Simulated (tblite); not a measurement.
## Frequency calculation, with input and output: BH$_{4}$ (charge −1)

The run: frequency calculation of BH$_{4}$, charge −1, SMILES [H][B-]([H])([H])[H]. Method and program: GFN2-xTB harmonic vibrations, gas phase (tblite 0.8.0).

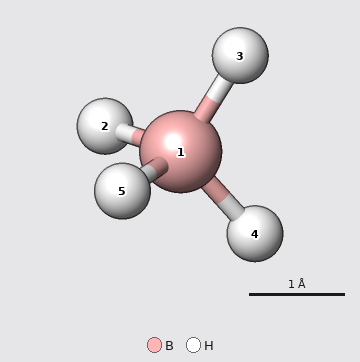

**Figure 1.** The structure (ball-and-stick view, seen at a tilt; atoms are numbered from 1 in the order of the input).

The input
```
{"job": {"kind": "ir", "xc": "GFN2-xTB", "basis": "xTB"}, "charge": -1, "multiplicity": 1}
B      0.003441     0.001058    -0.006919
H      0.006894    -0.006912     1.221836
H      1.160563     0.004391    -0.419812
H     -0.577011     1.006799    -0.408562
H     -0.576643    -0.999631    -0.420905
```

The first line tells a small driver script what to run in tblite; the rest is the geometry in Å.

Machine: 1 CPU thread, shared host.

Run as:
```bash
OMP_NUM_THREADS=1 python <driver script> task.json out
```

Output
```
mode    cm-1     km/mol
  1    1166.9    394.03
  2    1166.9    394.11
  3    1167.3    394.11
  4    1320.4      0.00
  5    1320.8      0.00
  6    2037.1    773.44
  7    2037.7    773.01
  8    2038.8    773.33
  9    2227.5      0.01
ZPE 86.629  H(298)-E 96.754  G(298)-E 40.460 kJ/mol  S 188.81 J/(mol K)
```

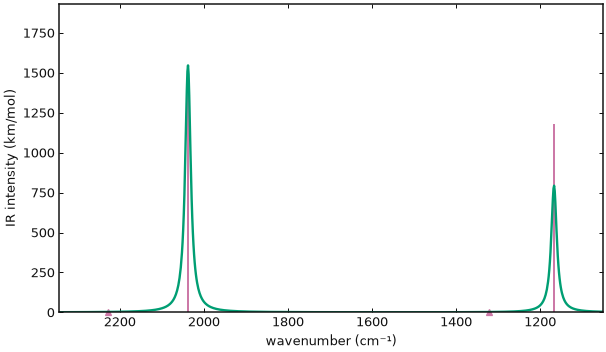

**Figure 2.** Harmonic infrared spectrum, unscaled: sticks (degenerate modes added up, dark ones marked on the axis) with a Lorentzian envelope of 16 cm⁻¹ full width, scaled to the tallest stick. 9 modes from 1167 to 2228 cm⁻¹, none imaginary. The strongest line is at 2037 cm⁻¹ (1546 km/mol). All modes, in cm⁻¹ (km/mol): 1167 (394), 1167 (394), 1167 (394), 1320 (0.0), 1321 (0.0), 2037 (773), 2038 (773), 2039 (773), 2228 (0.0).

Key numbers

| quantity | value |
| --- | --- |
| outcome | converged |
| total energy | −93.8583 eV |
| zero-point energy | 20.7050 kcal/mol |
| peak memory | 0.18 GiB |

Time and hardware: the GFN2-xTB harmonic vibrations run behind this (5 atoms in its input) took 0.07 s of wall time on one thread of Arm Neoverse V1. The machine was shared with other jobs.
